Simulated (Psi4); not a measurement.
**BSiH4 (SMILES [BH][SiH3]) at UTPSS/def2-TZVP**

What is the vertical doublet–quartet gap of BSiH4 at UTPSS/def2-TZVP? 

The calculation is run with Psi4 1.11.

1 further run of the same task is left out (set aside as unsound or not needed).

## (1) Starting point

The species is BSiH4 (6 atoms), meant as a doublet with charge 0. As SMILES, `[BH][SiH3]`. Geometry: relaxed at GFN2-xTB.

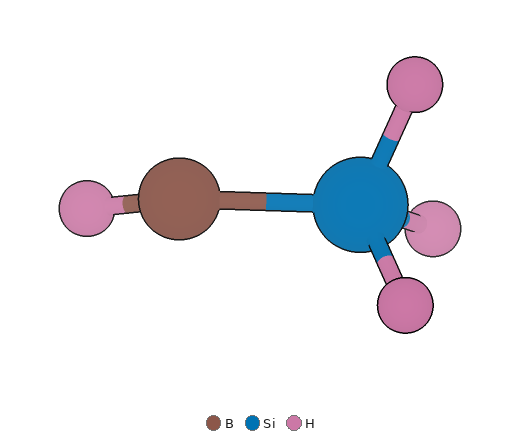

The structure, seen from a chosen angle (boron brown, silicon blue, hydrogen pink).

## (2) A single-point energy at UTPSS/def2-TZVP

bh4si.xyz

```xyz
6
BH4Si
B      0.938510    -0.830080     0.651420
Si    -0.268720     0.378400    -0.198310
H      1.206890    -1.921260     0.929580
H     -1.511470    -0.138420    -0.820190
H      0.392690     1.102720    -1.300860
H     -0.757900     1.408630     0.738360
```

bh4si.py

```python
import psi4

psi4.set_memory(1600000000)
psi4.set_num_threads(1)
psi4.set_output_file('psi4.out', False)

with open('bh4si.xyz') as f:
    atoms = ''.join(f.readlines()[2:])
m = psi4.geometry('0 2\n' + atoms + 'symmetry c1')

psi4.set_options({
    'basis': 'def2-TZVP',
    'reference': 'uks',
    'puream': True,
    'e_convergence': 1e-09,
    'd_convergence': 1e-08,
    'scf_type': 'pk',
    'dft_radial_points': 99,
    'dft_spherical_points': 590,
    'maxiter': 200,
})

E = psi4.energy("tpss")
print(f'tpss energy: {E:.10f} Eh')
```

Started as:

```sh
$ python bh4si.py
```

psi4.out:

```text
[...]
  Running in c1 symmetry.
[...]
  Nuclear repulsion =   43.128188468135626
[...]
  Multiplicity = 2
[...]
  Nalpha       = 12
  Nbeta        = 11
[...]
    Number of basis functions: 92
[...]
   @UKS iter   1:  -316.58523090861354   -3.91173e-01   4.59132e-03 ADIIS/DIIS
[...]
   @UKS iter  14:  -316.68240209294589   -6.93490e-12   2.50631e-09 DIIS
[...]
   @S^2 Observed:                7.545425441E-01
[...]
    Orbital Energies [Eh]
    ---------------------
    Alpha Occupied:
       1A    -65.657588     2A     -6.635733     3A     -5.098368
       4A     -3.472290     5A     -3.472011     6A     -3.471231
       7A     -0.523929     8A     -0.440251     9A     -0.325219
      10A     -0.324394    11A     -0.309734    12A     -0.180615
    Alpha Virtual:
      13A     -0.137333    14A      0.023215    15A      0.032235
      16A      0.044100    17A      0.044767    18A      0.073504
      19A      0.114306    20A      0.121386    21A      0.130925
      22A      0.163992    23A      0.174189    24A      0.176280
      25A      0.196283    26A      0.209153    27A      0.269964
[...]
  @UKS Final Energy:  -316.68240209294589
   => Energetics <=
    Nuclear Repulsion Energy =             43.1281884681356260
    One-Electron Energy =                -521.9545190285903118
    Two-Electron Energy =                 188.6239002250056274
    DFT Exchange-Correlation Energy =     -26.4799717574968696
    Empirical Dispersion Energy =           0.0000000000000000
    VV10 Nonlocal Energy =                  0.0000000000000000
    Total Energy =                       -316.6824020929458925
[...]
 Multipole Moments:
 ------------------------------------------------------------------------------------
     Multipole            Electronic (a.u.)      Nuclear  (a.u.)        Total (a.u.)
 ------------------------------------------------------------------------------------
 L = 1.  Multiply by 2.5417464519 to convert [e a0] to [Debye]
 Dipole X            :          1.7124912           -1.6689275            0.0435638
 Dipole Y            :         -1.3211866            1.0986190           -0.2225676
 Dipole Z            :          1.1787916           -1.1267739            0.0520177
 Magnitude           :                                                    0.2326800
[...]
```

Standard output:

```text
tpss energy: -316.6824020929 Eh
```

It took 43 s on 1 thread of AMD EPYC 9R45 (Zen 5), shared host; peak memory 0.86 GiB.

## (3) The quartet: energy and gradient at UTPSS/def2-TZVP

bh4si.in

```
memory 1600 MB

molecule m {
  0 4
  B      0.938510    -0.830080     0.651420
  Si    -0.268720     0.378400    -0.198310
  H      1.206890    -1.921260     0.929580
  H     -1.511470    -0.138420    -0.820190
  H      0.392690     1.102720    -1.300860
  H     -0.757900     1.408630     0.738360
  symmetry c1
  no_reorient
  no_com
}

set {
  basis def2-TZVP
  reference uks
  puream true
  e_convergence 1e-09
  d_convergence 1e-08
  scf_type pk
  dft_radial_points 99
  dft_spherical_points 590
  maxiter 200
}

e_tot = gradient("tpss")
print_variables()
```

Started as:

```sh
$ psi4 -i bh4si.in -o bh4si.out -n 1
```

bh4si.out:

```text
[...]
  Running in c1 symmetry.
[...]
  Nuclear repulsion =   43.128188468135619
[...]
  Multiplicity = 4
[...]
  Nalpha       = 13
  Nbeta        = 10
[...]
    Number of basis functions: 92
[...]
   @UKS iter   1:  -316.28579291665380   -9.17348e-02   5.93005e-03 DIIS/ADIIS
[...]
   @UKS iter  15:  -316.54189758977589   -6.30962e-12   4.29189e-09 DIIS
[...]
   @S^2 Observed:                3.756988599E+00
[...]
    Orbital Energies [Eh]
    ---------------------
    Alpha Occupied:
       1A    -65.715501     2A     -6.621025     3A     -5.150693
       4A     -3.529628     5A     -3.522485     6A     -3.522363
       7A     -0.565729     8A     -0.459695     9A     -0.364288
      10A     -0.357683    11A     -0.342662    12A     -0.182582
      13A     -0.171481
    Alpha Virtual:
      14A      0.004776    15A      0.010784    16A      0.026093
      17A      0.029724    18A      0.072034    19A      0.104084
      20A      0.113315    21A      0.119513    22A      0.149323
      23A      0.161182    24A      0.162666    25A      0.175128
[...]
  @UKS Final Energy:  -316.54189758977589
   => Energetics <=
    Nuclear Repulsion Energy =             43.1281884681356189
    One-Electron Energy =                -521.1646529329270834
    Two-Electron Energy =                 187.9496831806513910
    DFT Exchange-Correlation Energy =     -26.4551163056357588
    Empirical Dispersion Energy =           0.0000000000000000
    VV10 Nonlocal Energy =                  0.0000000000000000
    Total Energy =                       -316.5418975897758855
[...]
 Multipole Moments:
 ------------------------------------------------------------------------------------
     Multipole            Electronic (a.u.)      Nuclear  (a.u.)        Total (a.u.)
 ------------------------------------------------------------------------------------
 L = 1.  Multiply by 2.5417464519 to convert [e a0] to [Debye]
 Dipole X            :         -0.8111410            0.4926138           -0.3185272
 Dipole Y            :         -2.7902508            3.0214264            0.2311756
 Dipole Z            :         -0.2705417            0.0522509           -0.2182907
 Magnitude           :                                                    0.4500584
[...]
  -Total Gradient:
     Atom            X                  Y                   Z
    ------   -----------------  -----------------  -----------------
       1       -0.026408242544    -0.020208836400    -0.013356879299
       2        0.035806240285    -0.009607073935     0.021989901800
       3        0.004196298875     0.026065881718    -0.000549902656
       4        0.002516335055     0.005522945239     0.000607382890
       5       -0.013390806304     0.000339146841     0.005548157093
       6       -0.002720810737    -0.002111763592    -0.014239248779
[...]
```

It took 51 s on 1 thread of AMD EPYC 9R45 (Zen 5), shared host; peak memory 0.88 GiB.

## (4) Results

At UTPSS/def2-TZVP:

| quantity | value |
| --- | --- |
| doublet: total energy | -316.68240 Eh |
| doublet: dipole moment | 0.59 D |
| doublet: HOMO energy (highest over α and β) | -4.91 eV |
| doublet: LUMO energy (lowest over α and β) | -3.74 eV |
| doublet: ⟨S²⟩ | 0.755 |
| quartet: total energy | -316.54190 Eh |
| quartet: dipole moment | 1.14 D |
| quartet: HOMO energy (highest over α and β) | -4.67 eV |
| quartet: ⟨S²⟩ | 3.757 |
| quartet: largest force on an atom | 2.216 eV/Å |
| vertical energy of the quartet above the doublet | 3.823 eV |

What this shows: At this shape the quartet lies 3.82 eV (369 kJ/mol) above the doublet.
